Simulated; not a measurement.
## Magnetoresistance across the layers: Pt(100) / 4 Fe(100) / 4 Pt(100) / 4 Fe(100) / Pt(100)

Aim: conductance with parallel and antiparallel films against the spacer's thickness, first Pt(100) / 4 Fe(100) / 4 Pt(100) / 4 Fe(100) / Pt(100).

Calculated with an electronic-structure code; plane-wave DFT, PBE, PAW files, collinear spin; ballistic transport by layer matching (Landauer), zero bias; PAW set soft_1.

## Step 1: Set-up

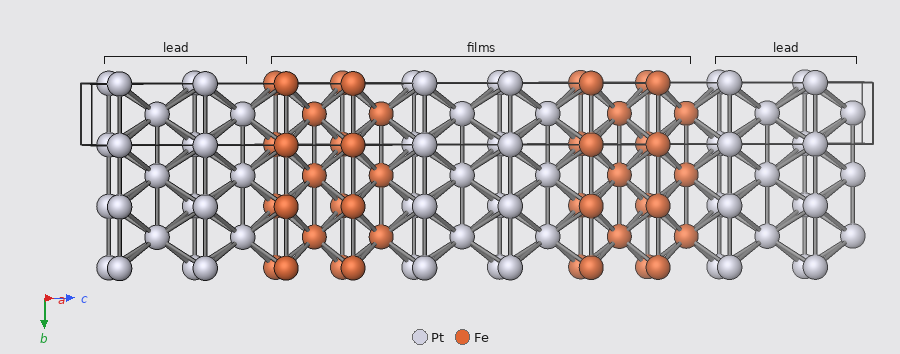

The cell as given, from the side, with the c axis across the page (platinum light grey, iron orange). 1×3×1 cells are drawn. Some periodic images of atoms are drawn too.

The cell holds 20 atoms: 12 Pt and 8 Fe. Cell: a = 2.773 Å, b = 2.773 Å, c = 35.782 Å, α = 90.0°, β = 90.0°, γ = 90.0°. It derives from Pt and Fe. Regions: lead, 8 atoms (8 Pt); films, 12 atoms (8 Fe and 4 Pt). The structure is stacked along c, and the current runs across the ab planes.

## Step 2: Parallel, 4-layer spacer

Two magnetic films with parallel starting moments sit in the lead. A narrow smearing and a dense mesh are used since the coupling energy is a small difference of large numbers. Energies from -0.27 to 0.27 eV in steps of 0.036 eV cover the slope of the Fermi function at 300 K, so the program can form a conductance.

The input, input.yaml:

```yaml
crystal:
  lattice:
    - [2.7731313745, 0.0, 0.0]
    - [0.0, 2.7731313745, 0.0]
    - [0.0, 0.0, 35.7818959416]
  atoms:
    - { symbol: Pt, position: [0.0, 0.0, 0.0274007281] }
    - { symbol: Pt, position: [0.5, 0.5, 0.0822021842] }
    - { symbol: Pt, position: [0.0, 0.0, 0.1370036403] }
    - { symbol: Pt, position: [0.5, 0.5, 0.1918050964] }
    - { symbol: Fe, position: [0.0, 0.0, 0.2406047324], spin: 3.0 }
    - { symbol: Fe, position: [0.5, 0.5, 0.2834025482], spin: 3.0 }
    - { symbol: Fe, position: [0.0, 0.0, 0.326200364], spin: 3.0 }
    - { symbol: Fe, position: [0.5, 0.5, 0.3689981799], spin: 3.0 }
    - { symbol: Pt, position: [0.0, 0.0, 0.4177978158] }
    - { symbol: Pt, position: [0.5, 0.5, 0.4725992719] }
    - { symbol: Pt, position: [0.0, 0.0, 0.5274007281] }
    - { symbol: Pt, position: [0.5, 0.5, 0.5822021842] }
    - { symbol: Fe, position: [0.0, 0.0, 0.6310018201], spin: 3.0 }
    - { symbol: Fe, position: [0.5, 0.5, 0.673799636], spin: 3.0 }
    - { symbol: Fe, position: [0.0, 0.0, 0.7165974518], spin: 3.0 }
    - { symbol: Fe, position: [0.5, 0.5, 0.7593952676], spin: 3.0 }
    - { symbol: Pt, position: [0.0, 0.0, 0.8081949036] }
    - { symbol: Pt, position: [0.5, 0.5, 0.8629963597] }
    - { symbol: Pt, position: [0.0, 0.0, 0.9177978158] }
    - { symbol: Pt, position: [0.5, 0.5, 0.9725992719] }
magnetization:
  spin_polarized: true
kpoints:
  mp_grid: { grid: [15, 15, 1] }
hamiltonian:
  xc: pbe
  pseudopotentials: { kind: paw, paw: { folder: soft_1 } }
scf:
  occupations: { method: fermi_dirac, width: 0.05 }
output:
  transmission:
    leads: [[0, 1]]
    kmesh: [22, 22]
    e_range: [-0.27, 0.27]
    de: 0.036
  write_potential: true
  write_density: true
  volumetric_format: npy
```

Command:

```
> dft run input.yaml --threads 8 --pin off --max-ram 15360MiB --backend cpu --events-out ev --progress --plain --runs-dir out
```

Numbers of over 12 decimals in the logs are rounded to 6 here.

The program printed:

```text
Engine: dft, x86_64-unknown-linux-gnu
Pseudopotentials: kind: paw
Pseudopotential: Pt, paw, valence charge 18, recommended cutoff 420 eV (normal), soft_1/Pt.paw
Pseudopotential: Fe, paw, valence charge 16, recommended cutoff 420 eV (normal), soft_1/Fe.paw
Functional definition: PBE
  parameter kappa = 0.804
  parameter beta = 0.066725
  exchange = pbe_x(kappa = kappa, mu = beta*pi^2/3)
  correlation = pbe_c(beta = beta)
Crystal: 20 atoms, lattice volume = 275.172 Å³
Basis set: ecut = 420 eV, 5475 PW (Γ)
Bands: 221, of which v1, the nominal top of the filled ones, is band 172 counted from 1 (171 counted from 0)
Symmetry: 16 space group operations
Space group: P4/nmm (ITA 129), of the structure as read, at distance tolerance 6.5e-5 Å
Magnetic group: BNS 129.411 (UNI 1071), of the structure as read, at distance tolerance 6.5e-5 Å
k-points: 36 of 225
Non-local potential: Pt, projectors of the file, l = 0: 3, l = 1: 2, l = 2: 2, l = 3: 1
Non-local potential: Fe, projectors of the file, l = 0: 3, l = 1: 2, l = 2: 3, l = 3: 1
PAW form: soft (Blöchl's): semilocal exchange-correlation on the pseudo side does not see the compensation charge
PAW one-centre angular grid: Pt, 590 points (default); XC on 64 Gauss nodes
PAW one-centre angular grid: Fe, 590 points (default); XC on 64 Gauss nodes
Initial density: superposition of atomic densities (chi_scale 0.1, normalization cell)
Starting moments: Σ|m| = 24 μB on 8 of 20 sites
Initial wavefunctions: pseudopotential atomic-orbital guess
Functional: x = pbe(κ = 0.804, μ = 0.219515), c = pbe(β = 0.066725)
SCF iter   1: F=—  HF=-186144.193946 eV  |F-HF|=—  |Δ(HF+E_count)|=         —  Δρ=8.41e-2 (↑6.52e-2 ↓8.41e-2)  dr2=1.02e3  dr2_m=3.08e0  M=17.550 μB ∫|m|=18.469 μB  β_m=0.30  ethr=3.10e-3  ⟨swp⟩=4.9  Hψ=48670  notcnv=0  defer=965
Mixer restart at iter 1: flushing history
preconditioner: auto → Kerker (q_TF=auto, 2.832 Å⁻¹)  [metal: Δε(μ)=0.004 eV  Ē_g=8.244 eV  σ=0.050 eV  W_gap=0.02  n_scr=108 (ndim 8)  ℏωp=30.4 eV  f_vac=0.000  D(μ)=24.98/eV (n_scr^D=318)]
spin=Collinear: Kerker preconditioning applied to the charge; magnetization (m = ρ↑ − ρ↓) channel mixes plain (no charge-response kernel on spin).
SCF iter   2: F=—  HF=-186144.244114 eV  |F-HF|=—  |Δ(HF+E_count)|=   5.02e-2  Δρ=4.89e-2 (↑3.79e-2 ↓4.89e-2)  dr2=4.11e2  dr2_m=8.31e-1  M=18.502 μB ∫|m|=19.631 μB  β_m=0.50  ethr=3.10e-3  ⟨swp⟩=2.1  Hψ=24583  notcnv=0  defer=1889
SCF iter   3: F=—  HF=-186142.611475 eV  |F-HF|=—  |Δ(HF+E_count)|=    1.63e0  Δρ=2.47e-2 (↑2.47e-2 ↓1.76e-2)  dr2=2.63e2  dr2_m=2.63e-1  M=20.371 μB ∫|m|=21.438 μB  β_m=0.50  ethr=3.10e-3  ⟨swp⟩=2.0  Hψ=25337  notcnv=0  defer=1919
SCF iter   4: F=—  HF=-186141.555268 eV  |F-HF|=—  |Δ(HF+E_count)|=    1.06e0  Δρ=1.82e-2 (↑1.82e-2 ↓1.28e-2)  dr2=2.80e1  dr2_m=3.15e-1  M=20.817 μB ∫|m|=22.088 μB  β_m=0.65  ethr=3.10e-3  ⟨swp⟩=1.6  Hψ=19094  notcnv=0  defer=1935
SCF iter   5: F=—  HF=-186140.982222 eV  |F-HF|=—  |Δ(HF+E_count)|=   5.73e-1  Δρ=2.09e-2 (↑2.09e-2 ↓1.92e-2)  dr2=6.32e1  dr2_m=3.48e-2  M=21.520 μB ∫|m|=22.545 μB  β_m=0.51  ethr=3.10e-3  ⟨swp⟩=2.0  Hψ=17078  notcnv=0  defer=1977
SCF iter   6: F=—  HF=-186140.891321 eV  |F-HF|=—  |Δ(HF+E_count)|=   9.09e-2  Δρ=8.17e-3 (↑6.27e-3 ↓8.17e-3)  dr2=7.60e0  dr2_m=5.06e-2  M=21.924 μB ∫|m|=23.004 μB  β_m=0.65  ethr=3.10e-3  ⟨swp⟩=2.0  Hψ=19329  notcnv=0  defer=2141
SCF iter   7: F=—  HF=-186141.057107 eV  |F-HF|=—  |Δ(HF+E_count)|=   1.66e-1  Δρ=5.65e-3 (↑5.05e-3 ↓5.65e-3)  dr2=4.20e0  dr2_m=3.90e-3  M=22.064 μB ∫|m|=23.155 μB  β_m=0.62  ethr=2.21e-3  ⟨swp⟩=1.9  Hψ=16738  notcnv=0  defer=2139
SCF iter   8: F=—  HF=-186141.023358 eV  |F-HF|=—  |Δ(HF+E_count)|=   3.37e-2  Δρ=3.00e-3 (↑3.00e-3 ↓2.40e-3)  dr2=2.16e0  dr2_m=1.04e-3  M=22.150 μB ∫|m|=23.231 μB  β_m=0.55  ethr=1.22e-3  ⟨swp⟩=1.5  Hψ=16601  notcnv=0  defer=2138
SCF iter   9: F=—  HF=-186141.013340 eV  |F-HF|=—  |Δ(HF+E_count)|=   1.00e-2  Δρ=1.25e-3 (↑1.25e-3 ↓1.07e-3)  dr2=2.70e-2  dr2_m=6.04e-4  M=22.144 μB ∫|m|=23.199 μB  β_m=0.51  ethr=6.28e-4  ⟨swp⟩=1.2  Hψ=18020  notcnv=0  defer=2119
[...]
SCF iter  14: F=—  HF=-186141.016833 eV  |F-HF|=—  |Δ(HF+E_count)|=   7.89e-6  Δρ=6.92e-5 (↑6.92e-5 ↓5.49e-5)  dr2=3.23e-4  dr2_m=1.63e-6  M=22.228 μB ∫|m|=23.269 μB  β_m=0.62  ethr=9.13e-8  ⟨swp⟩=2.0  Hψ=25297  notcnv=0  defer=2122
SCF iter  15: F=—  HF=-186141.016830 eV  |F-HF|=—  |Δ(HF+E_count)|=   3.33e-6  Δρ=4.48e-5 (↑2.21e-5 ↓4.48e-5)  dr2=1.74e-4  dr2_m=5.94e-7  M=22.229 μB ∫|m|=23.270 μB  β_m=0.73  ethr=9.13e-8  ⟨swp⟩=1.0  Hψ=15912  notcnv=0  defer=2122
SCF iter  16: F=—  HF=-186141.016833 eV  |F-HF|=—  |Δ(HF+E_count)|=   3.07e-6  Δρ=2.67e-5 (↑2.67e-5 ↓2.20e-5)  dr2=5.88e-5  dr2_m=1.35e-7  M=22.229 μB ∫|m|=23.269 μB  β_m=0.62  ethr=5.07e-8  ⟨swp⟩=1.0  Hψ=15912  notcnv=0  defer=2122
SCF iter  17: F=—  HF=-186141.016832 eV  |F-HF|=—  |Δ(HF+E_count)|=   8.85e-7  Δρ=1.21e-5 (↑1.00e-5 ↓1.21e-5)  dr2=2.47e-5  dr2_m=1.06e-7  M=22.229 μB ∫|m|=23.269 μB  β_m=0.63  ethr=1.71e-8  ⟨swp⟩=1.0  Hψ=15912  notcnv=0  defer=2122
SCF iter  18: F=—  HF=-186141.016832 eV  |F-HF|=—  |Δ(HF+E_count)|=   3.08e-7  Δρ=1.20e-5 (↑1.02e-5 ↓1.20e-5)  dr2=3.37e-6  dr2_m=1.79e-8  M=22.230 μB ∫|m|=23.270 μB  β_m=0.63  ethr=7.18e-9  ⟨swp⟩=1.0  Hψ=15912  notcnv=0  defer=2122
SCF iter  19: F=—  HF=-186141.016832 eV  |F-HF|=—  |Δ(HF+E_count)|=   3.11e-7  Δρ=7.95e-6 (↑7.95e-6 ↓3.65e-6)  dr2=1.28e-6  dr2_m=3.76e-8  M=22.230 μB ∫|m|=23.270 μB  β_m=0.57  ethr=9.81e-10  ⟨swp⟩=2.0  Hψ=19392  notcnv=0  defer=2122
SCF iter  20: F=—  HF=-186141.016832 eV  |F-HF|=—  |Δ(HF+E_count)|=   3.94e-8  Δρ=4.68e-6 (↑1.80e-6 ↓4.68e-6)  dr2=2.05e-7  dr2_m=1.05e-8  M=22.230 μB ∫|m|=23.270 μB  β_m=0.69  ethr=3.73e-10  ⟨swp⟩=1.7  Hψ=16306  notcnv=0  defer=2122
SCF iter  21: F=—  HF=-186141.016832 eV  |F-HF|=—  |Δ(HF+E_count)|=   1.05e-9  Δρ=1.82e-6 (↑1.82e-6 ↓1.55e-6)  dr2=1.06e-7  dr2_m=9.79e-10  M=22.230 μB ∫|m|=23.270 μB  β_m=0.80  ethr=5.96e-11  ⟨swp⟩=1.8  Hψ=18488  notcnv=0  defer=2122
SCF iter  22: F=—  HF=-186141.016832 eV  |F-HF|=—  |Δ(HF+E_count)|=   7.65e-9  Δρ=9.44e-7 (↑9.44e-7 ↓7.71e-7)  dr2=5.60e-8  dr2_m=8.36e-11  M=22.230 μB ∫|m|=23.270 μB  β_m=0.77  ethr=3.07e-11  ⟨swp⟩=1.0  Hψ=15912  notcnv=0  defer=2122
SCF iter  23: F=-186141.016832 eV  HF=-186141.016832 eV  |F-HF|=5.33e-8  |Δ(HF+E_count)|=  8.44e-10  Δρ=1.68e-6 (↑7.84e-7 ↓1.68e-6)  dr2=5.34e-8  dr2_m=6.20e-10  M=22.230 μB ∫|m|=23.270 μB  ethr=1.63e-11  ⟨swp⟩=8.4  Hψ=59835  notcnv=0
SCF 1 converged in 23 iterations: F = -186141.016832 eV  dr2 = 5.34e-8
  greatest PAW one-centre occupation: 1.001 electrons in one spin orbital (limit 2), on the Fe atom at site 15 (counted from 0), in its partial waves of l = 1
transmission: 954 of 9516 steps passed
transmission: 1912 of 9516 steps passed
[...]
transmission: 9516 of 9516 steps passed
SCF converged after 23 iterations
Magnetization: 22.2296 μB (183.1148 up, 160.8852 down)
Absolute magnetization: 23.2783 μB (∫|ρ↑−ρ↓|, with the PAW one-centre terms)
Spin contamination: 1.0871 ħ² per cell (⟨S²⟩ above its minimum at these occupations)
Per-site moments (μB) at R_I (Å): [(0.00264041, 1.143917), (0.024910, 1.143917), (0.051743, 1.143917), (0.307272, 1.083089), (2.753247, 1.026311), (2.533395, 1.026311), (2.527955, 1.026311), (2.734907, 1.026311), (0.283198, 1.083089), (0.00610978, 1.143917), (0.00610978, 1.143917), (0.283198, 1.083089), (2.734907, 1.026311), (2.527955, 1.026311), (2.533395, 1.026311), (2.753247, 1.026311), (0.307272, 1.083089), (0.051743, 1.143917), (0.024910, 1.143917), (0.00264041, 1.143917)]
Free energy (F): -186141.016832 eV
Harris-Foulkes:  -186141.016832 eV  (|F-HF|=5.33e-8)
Internal energy: -186140.807514 eV  (E = F + TS)
E sigma→0 (E₀):  -186140.912173 eV
Entropy (-TS):   -0.209318 eV (-10.466 meV/atom)
Fermi energy:    21.534367 eV
--- Per-component energies (eV) ---
  E_band       = -3279.290239
  E_kinetic    = 9803.287961
  E_local      = -36679.535186  (includes V_loc(G=0)·N_el)
  E_nonlocal   = 4771.685646
  E_hartree    = 14819.751573
  E_xc         = -3674.423845
  E_vxc        = -4395.573266  (∫ρ·V_xc dr)
  E_paw        = -124866.930380  (= ΣΔE_a)
  E_vpaw       = -6418.657655  (= ΣTr[D̂ρ^β])
  E_aug_tail   = 0.004435  (compensation charges beyond the density's cutoff)
  E_ewald      = -50314.647716
  E_smearing   = -0.209318  (= −TS)
  E_closure    = 0.000000  (closes the sum)
  Σ components = -186141.016832   (vs F -186141.016832, Δ=0.00e0)
--- Band table (eV; the first three rows and the last of 72) ---
  k-point 0 ↑: bands = [... 168 lower, 20.4016, 20.4503, 20.4941, 20.4941, 20.5758, 20.5758, 20.6120, 20.7577, ... 45 higher]
  k-point 1 ↑: bands = [... 168 lower, 20.2996, 20.3382, 20.4554, 20.4676, 20.5137, 20.5327, 20.6801, 20.7717, ... 45 higher]
  k-point 2 ↑: bands = [... 168 lower, 20.2870, 20.3191, 20.3347, 20.3688, 20.4004, 20.5153, 20.5161, 20.6614, ... 45 higher]
  k-point 35 ↓: bands = [... 168 lower, 23.2355, 23.2423, 23.4120, 23.4985, 23.5340, 23.5492, 23.5492, 23.5647, ... 45 higher]
--- Transmission ---
  basis      : 69 plane waves across, 61 finite elements along
  points     : 78, standing for a mesh of 22 x 22
  filling    : by the input's occupations and mesh, since the crystals that have channels conduct as metals do. If one of these is a semiconductor, that mesh has misplaced its level
  energies   : 16 from -0.270000 to 0.270000 eV about the Fermi level, 0.036000 eV apart; the leads are filled to 0.000000 eV, and channels, transmission and decay are at 0.018000 eV
  crystal 0  : Pt1, at the sites [0, 1], period 1.9609 Å, over 15.69 Å; its Hamiltonian steps by up to 19.0 meV
    offset         : up to 0.0000 Å between an atom of the period and one for which it stands
    filled         : 18.0 meV over the level at which it is neutral
    channels       : 1.969008e0 up, 1.969008e0 down
    conductance    : 2.0595e15 S/m² at 300 K; may be off by some 0.0 % by where its bands' edges are placed, 7.5 % from the k-mesh, 3.6 % from the distance to neutral
    slowest decay  : 0.0264 /Å at (0.4545, 0.4091)
  junction   : crystal 0 to crystal 0, 0.70 to 34.52 Å
    transmission   : 7.578907e-1 up, 2.246909e-1 down
    conductance    : 4.8761e14 S/m² at 300 K (5.2969e14 on every other point, 4.8452e14 on every other energy)
    error estimate : 0.6 % from the energy spacing and 0.6 % from band edges of the leads and from resonances (wavevectors taken as independent; lower de), 8.2 % from the k-mesh, 2722.7 % from the steps of its leads' Hamiltonians or their offsets (lay more layers), 0.2 % from the distance to neutral
    resistance     : 1.4082e-3 Ω µm² beyond half of each lead's own
```

Wall time 4.3 min (8 threads of Intel Xeon at 2.70GHz, shared host); peak memory 4.4 GiB; 25 min of CPU time.

The column dr2 measures how far the density is from self-consistency, as an energy; F and HF (Harris–Foulkes) agree once it is small.

Numbers from this step:

| Quantity | Value |
| --- | --- |
| free energy | -186141.0168 eV |
| energy at zero smearing | -186140.9122 eV |
| Fermi energy | 21.53 eV |
| magnetization | 22.23 μB |
| absolute magnetization | 23.28 μB |
| cell area | 7.690 Å² |
| step of the lead's potential | 19 meV |
| ballistic conductance of the lead | 2.06e15 S/m² |
| estimated errors of the lead's conductance | 0, 7.5, 3.6 % (band edges, k-mesh, distance from neutral) |
| lead conductance per cell | 2.044 G₀ |
| conductance of the junction | 4.88e14 S/m² |
| junction conductance per cell | 0.4840 G₀ |
| estimated errors of the junction's conductance | 0.6, 0.6, 8.2, 2723, 0.2 % (energy step, band edges, k-mesh, leads' steps, distance from neutral) |
| area resistance that the stack adds (contact term taken off, spin by spin) | 1.408 fΩ m² |

Per spin. Table of transmission, zone mean by energy, zero at the Fermi level:

```csv
energy (eV),T up,T down
-0.270,1.04,0.159
-0.234,0.963,0.177
-0.198,0.914,0.180
-0.162,0.824,0.159
-0.126,0.837,0.169
-0.090,0.834,0.187
-0.054,0.727,0.235
-0.018,0.700,0.255
0.018,0.758,0.225
0.054,0.711,0.229
0.090,0.794,0.253
0.126,0.695,0.225
0.162,0.651,0.217
0.198,0.652,0.215
0.234,0.666,0.188
0.270,0.648,0.193
```

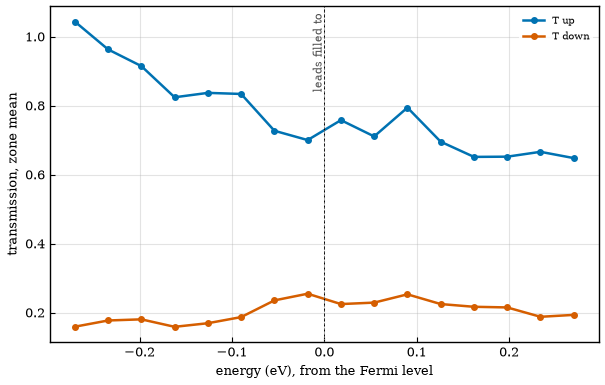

Transmission, zone mean against energy.

Per spin. Open channels, zone mean against energy, zero at the Fermi level:

```csv
energy (eV),lead up,lead down
-0.270,2.41,2.43
-0.234,2.40,2.40
-0.198,2.47,2.47
-0.162,2.49,2.49
-0.126,2.33,2.36
-0.090,2.28,2.28
-0.054,2.31,2.31
-0.018,2.17,2.21
0.018,1.97,1.97
0.054,1.79,1.84
0.090,1.68,1.68
0.126,1.54,1.54
0.162,1.46,1.46
0.198,1.31,1.31
0.234,1.26,1.26
0.270,1.23,1.23
```

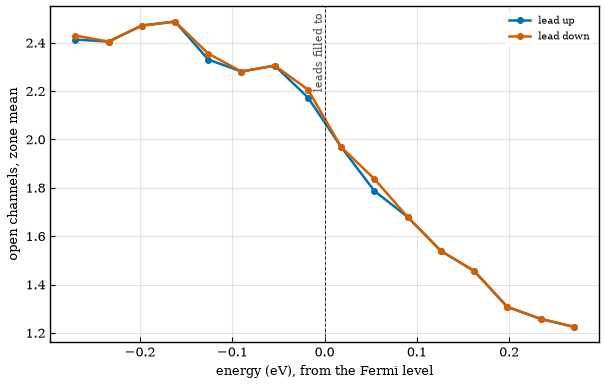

Open channels, zone mean, plotted against energy.

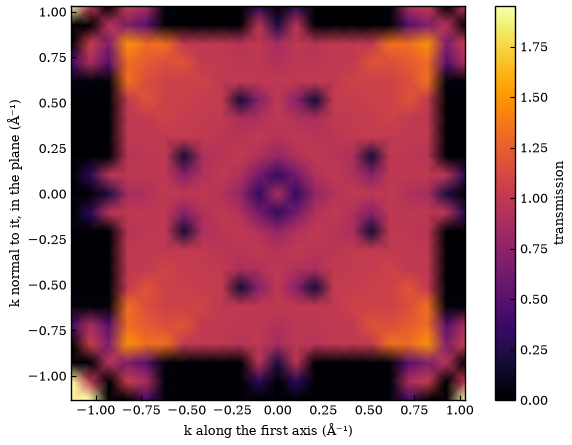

Transmission over k1 and k2. At -0.0180 eV from the Fermi level (the log's summary may quote the solved energy on the other side of it), spin up.

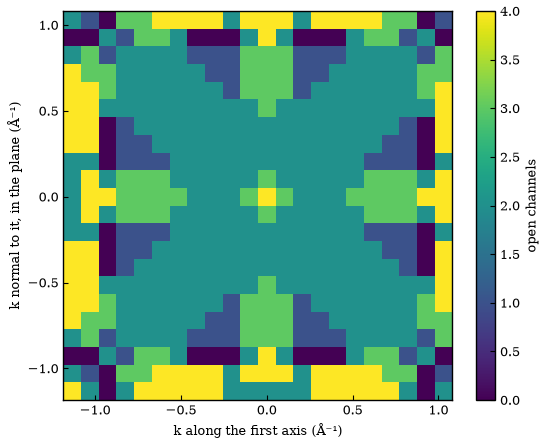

Open channels over k1 and k2. At -0.0180 eV from the Fermi level (the log's summary may quote the solved energy on the other side of it), spin up.

The lead's potential steps by 19 meV from period to period, small in itself. The program estimates the junction's conductance to 8.2 % from the k-mesh, 0.2 % from the leads' distance from neutral and 2723 % from their steps; more lead layers would test the latter.

By hand: 1/G − 1/G_lead = 1/0.4876 − 1/2.059 = 1.57 fΩ m² with G in 10¹⁵ S/m²; the program, which takes the two spins apart, gives 1.41.

(Continued in part 2 of 3.)

[Logs are printed without paths, hosts, clocks, repeated set-up lines and the standing remarks that a program may print on its own settings, such as how far it seeks lower states.]

[Hosts, paths, dates, database ids (printed as entryN), source tags and the programs' standing remarks are cut or masked in the printed files.]
